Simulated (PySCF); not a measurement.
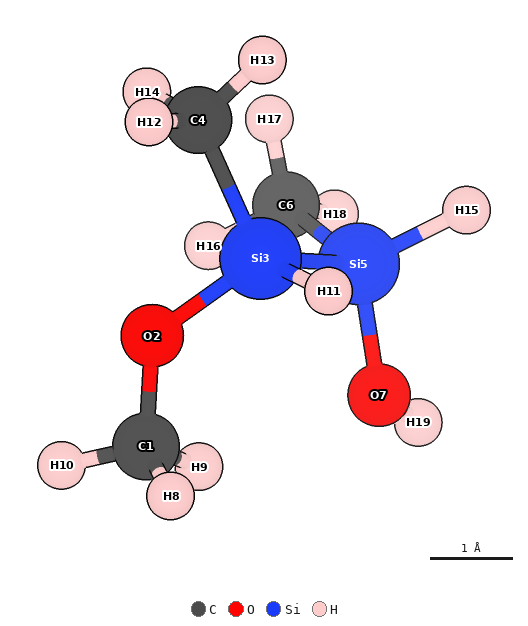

The structure as given in the input (ball-and-stick view, seen at an oblique angle; atoms are numbered from 1 in the order of the input).

# NMR shielding calculation of C$_{3}$H$_{12}$O$_{2}$Si$_{2}$

C$_{3}$H$_{12}$O$_{2}$Si$_{2}$, computed with GIAO PBE0/pcSseg-1 NMR shielding, non-relativistic, gas phase (PySCF 2.14.0).

The geometry comes from this level: GFN2-xTB. Figures and captions count atoms from 1; the log counts them from 0 in places.

What the program printed
```
coarse grid: 16120 points
cycle   1  E = -850.1977059535  dE =  5.801e-01  |g| = 1.011e+00  |ddm| = 3.744e+00
cycle   2  E = -849.9180491478  dE =  2.797e-01  |g| = 1.572e+00  |ddm| = 2.457e+00
cycle   3  E = -850.3864506594  dE = -4.684e-01  |g| = 1.529e-01  |ddm| = 1.822e+00
cycle   4  E = -850.3907741510  dE = -4.323e-03  |g| = 5.697e-02  |ddm| = 1.675e-01
cycle   5  E = -850.3914825089  dE = -7.084e-04  |g| = 1.129e-02  |ddm| = 5.319e-02
cycle   6  E = -850.3915032972  dE = -2.079e-05  |g| = 4.946e-03  |ddm| = 1.321e-02
cycle   7  E = -850.3915079225  dE = -4.625e-06  |g| = 7.400e-04  |ddm| = 4.743e-03
final grid: 144360 points
cycle   8  E = -850.4510758397  dE = -2.419e-05  |g| = 1.200e-02  |ddm| = 2.210e-02
cycle   9  E = -850.4510480728  dE =  2.777e-05  |g| = 1.708e-02  |ddm| = 2.050e-02
cycle  10  E = -850.4511041977  dE = -5.612e-05  |g| = 1.528e-03  |ddm| = 1.332e-02
cycle  11  E = -850.4511046810  dE = -4.833e-07  |g| = 1.663e-04  |ddm| = 1.516e-03
cycle  12  E = -850.4511046865  dE = -5.488e-09  |g| = 7.957e-05  |ddm| = 2.441e-04
cycle  13  E = -850.4511046877  dE = -1.248e-09  |g| = 2.569e-05  |ddm| = 8.177e-05
cycle  14  E = -850.4511046878  dE = -1.078e-10  |g| = 6.827e-06  |ddm| = 2.449e-05
```

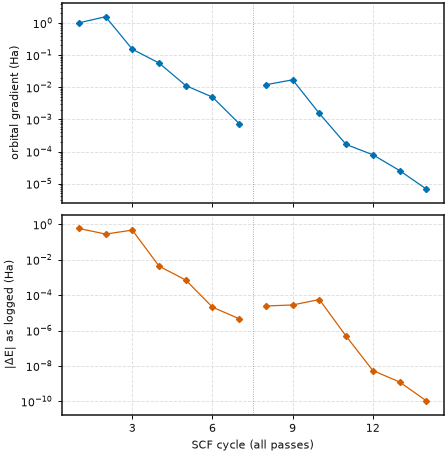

Convergence of the self-consistent field: orbital gradient and size of the energy change against the SCF cycle. The dotted line marks the change from a coarse to the final integration grid. The first 7 cycles use a coarse grid, the final grid takes over at cycle 8, and the field converges after 14 cycles in all.

```
converged SCF energy = -850.4511046878

GIAO shielding tensors (ppm)
atom      isotropic    diamagn.    paramagn.     s11        s22        s33       span
  0 C      132.669     244.133    -111.463    105.857    107.060    185.092     79.235
  1 O      341.461     398.248     -56.787    301.482    355.463    367.437     65.955
  2 Si     362.050     881.480    -519.430    307.003    348.447    430.700    123.697
  3 C      188.741     254.970     -66.229    176.665    191.214    198.343     21.678
  4 Si     353.871     880.334    -526.463    289.358    348.538    423.716    134.358
  5 C      185.265     256.182     -70.917    170.635    189.673    195.486     24.851
  6 O      318.764     389.210     -70.446    280.870    328.602    346.820     65.950
  7 H       27.918      28.445      -0.527     24.072     25.157     34.523     10.451
  8 H       27.348      30.748      -3.401     21.597     28.455     31.991     10.394
  9 H       27.834      28.856      -1.022     23.655     25.341     34.506     10.851
 10 H       26.305      30.296      -3.991     23.711     24.212     30.993      7.282
 11 H       31.110      29.892       1.218     26.717     28.380     38.232     11.515
 12 H       32.284      30.808       1.476     28.022     29.241     39.591     11.568
 13 H       31.463      33.129      -1.666     27.295     29.921     37.174      9.879
 14 H       26.216      29.801      -3.585     23.303     24.835     30.510      7.207
 15 H       31.104      33.588      -2.484     27.128     29.561     36.624      9.496
 16 H       31.887      32.204      -0.317     27.241     29.749     38.671     11.430
 17 H       31.151      29.682       1.469     27.181     28.279     37.993     10.811
 18 H       30.957      31.086      -0.129     22.673     25.551     44.646     21.972
```

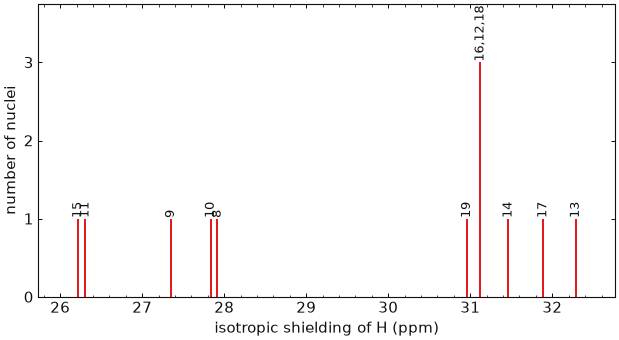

Isotropic shieldings of the hydrogen nuclei in this fixed geometry, labelled by atom number; shielding grows to the right, so chemical shift grows to the left. The least shielded is H15 (26.2 ppm), the most shielded H13 (32.3 ppm).

This output came from the following input.

The input
```
{"job": {"xc": "PBE0", "basis": "pcSseg-1", "kind": "nmr", "pop": false}, "charge": 0, "multiplicity": 1}
C      2.039700    -1.564604     0.453713
O      1.819574    -0.208263     0.213625
Si     0.768476     0.468083    -0.833535
C      0.985774     2.308391    -0.443813
Si    -1.392106    -0.283800    -0.530191
C     -2.203310     0.191751     1.133124
O     -1.227033    -1.916482    -0.605936
H      2.674499    -1.989962    -0.327624
H      1.099661    -2.119203     0.475712
H      2.543693    -1.663091     1.416603
H      1.242732     0.216986    -2.213376
H      2.022511     2.612030    -0.538979
H      0.400946     2.905571    -1.134934
H      0.662911     2.555990     0.562384
H     -2.363170     0.116179    -1.568177
H     -1.610853    -0.153958     1.977091
H     -2.300268     1.268803     1.225322
H     -3.199520    -0.232194     1.239778
H     -1.974020    -2.502976    -0.508248
```

The first line tells a small driver script what to run in PySCF; the rest is the geometry in Å.

Launched with:
```bash
OMP_NUM_THREADS=1 python <driver script> task.json out
```

Key numbers

```json
{"quantity": "outcome", "value": "converged"}
{"quantity": "total energy", "value": "−850.451105 hartree"}
{"quantity": "HOMO", "value": "−7.26 eV"}
{"quantity": "LUMO", "value": "−0.12 eV"}
{"quantity": "dipole moment", "value": "1.91 D"}
{"quantity": "isotropic shielding, C", "value": "132.7 to 188.7 ppm"}
{"quantity": "isotropic shielding, O", "value": "318.8 to 341.5 ppm"}
{"quantity": "isotropic shielding, Si", "value": "353.9 to 362.0 ppm"}
{"quantity": "isotropic shielding, H", "value": "26.2 to 32.3 ppm"}
{"quantity": "hardware", "value": "1 CPU thread, shared host"}
{"quantity": "wall time", "value": "27 s"}
{"quantity": "peak memory", "value": "0.92 GiB"}
```

Hardware: one thread of Arm Neoverse V1. The machine was shared with other jobs.
